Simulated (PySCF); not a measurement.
# C4H12OSi2 (SMILES CC(=O)CC([SiH3])[SiH3]): what the fields show

The calculation's input:

```
{"job": {"kind": "uv", "xc": "B3LYP", "basis": "def2-SVPD", "nstates": 8, "ntriplets": 3}, "charge": 0, "multiplicity": 1}
C      2.872795    -0.439579    -0.541488
C      1.481827    -0.608838     0.007437
O      1.169056    -1.553591     0.691748
C      0.495431     0.473071    -0.331814
C     -0.943539    -0.030455    -0.256561
Si    -1.239760    -1.066649     1.333310
Si    -2.154232     1.417446    -0.469471
H      2.860822    -0.688194    -1.602015
H      3.200453     0.592109    -0.440311
H      3.565105    -1.106561    -0.034063
H      0.650848     1.261610     0.413491
H      0.731478     0.903737    -1.308668
H     -1.092012    -0.710456    -1.102174
H     -1.145517    -2.504411     1.118336
H     -0.452753    -0.531909     2.442316
H     -2.650423    -0.814753     1.695689
H     -1.807736     2.151246    -1.696165
H     -2.028301     2.341940     0.660171
H     -3.523347     0.923488    -0.587229
```

Launched as:

```sh
OMP_NUM_THREADS=1 python probes_run.py task.json out
```

Geometry: GFN2-xTB.

Theory: B3LYP/def2-SVPD, SCF density, gas phase (PySCF).

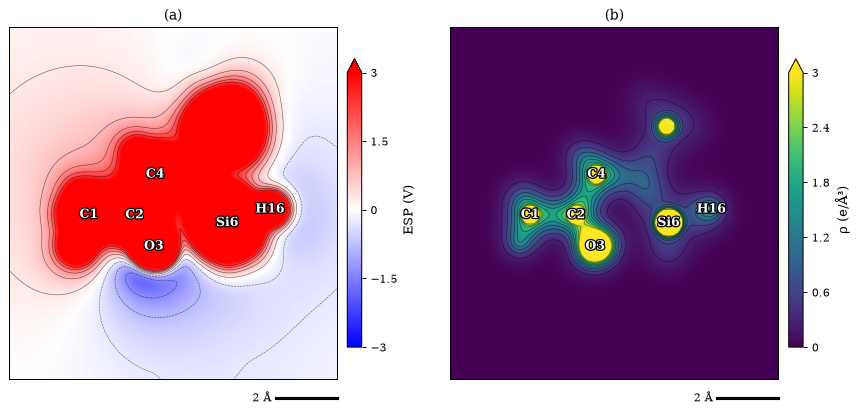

Figure 1. (a) electrostatic potential; (b) total electron density on the plane of atoms O3, C2 and C4.

> What do the fields say about this system?

- The plane passes through C, O, Si and H nuclei.
- C–O (1.21 Å): ρ is about 3.3 e/Å³ halfway.
- C–C (1.50 Å): ρ at the midpoint is about 1.8 e/Å³.
- Si–H (1.48 Å): ρ at the midpoint is about 0.77 e/Å³.
- In this plane, outside the dense part of the molecule, the potential is most negative (−1.8 V) near O3.

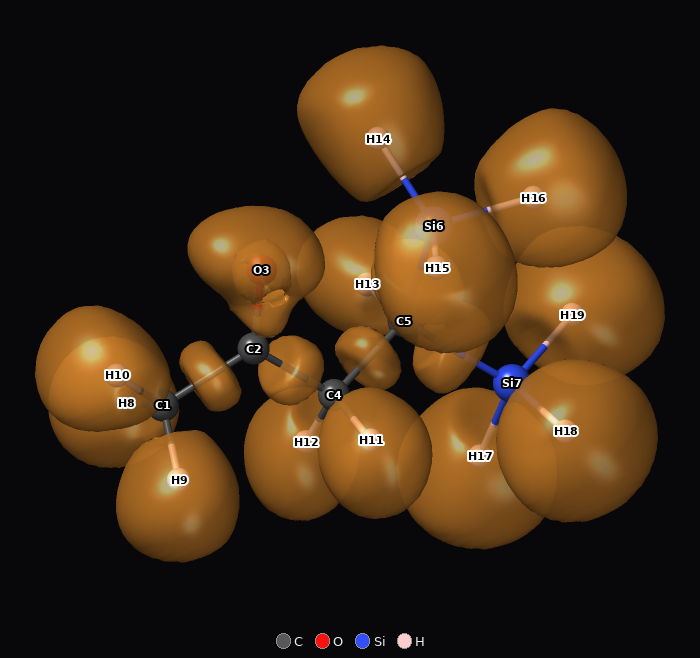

Figure 2. Isosurface of the electron localisation function at 0.75 (orange), seen at a tilt. Only the valence region is drawn (cores and ρ < 0.01 e/Å³ removed).

> Where are the electrons localised?

The surface consists of three regions between bonded C–C atoms (shared pairs), twelve regions around hydrogen nuclei, one region on C in which the atom's valence shell and bonds are merged and one region on O in which the atom's valence shell and bonds are merged. Along the contacts the grid gives the following. C–O (1.21 Å): the ELF peaks at about 0.85 between the atoms: a multiple bond. C–C (1.50 Å): the ELF peaks at about 0.95 between the atoms; localised, covalent bonding.

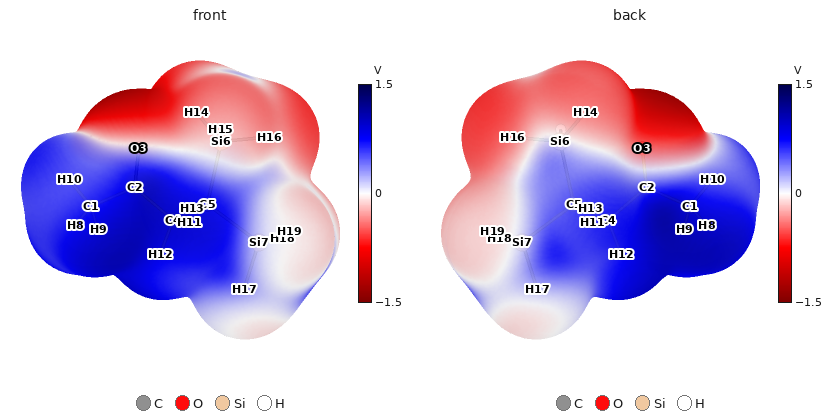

Figure 3. The electrostatic potential painted on the density surface at 0.001 e/bohr³, seen from the front and from behind; red is negative and blue positive.

> Where is the surface potential most negative and most positive?

The most negative region (about −1.2 V, or −28 kcal/mol for a unit charge) lies over O3, the most positive (about +1.1 V, or +25 kcal/mol for a unit charge) over the C and H atoms. O3 is a likely acceptor of a hydrogen bond.

> How polar is the molecule by this calculation?

Its dipole moment is 3.65 D.

The TDDFT B3LYP/def2-SVPD run behind this (19 atoms in its input) took 95 s (wall time) on one thread of Intel Xeon at 2.7 GHz, with a peak memory of 1 GiB. The host was shared, so the time is rough.
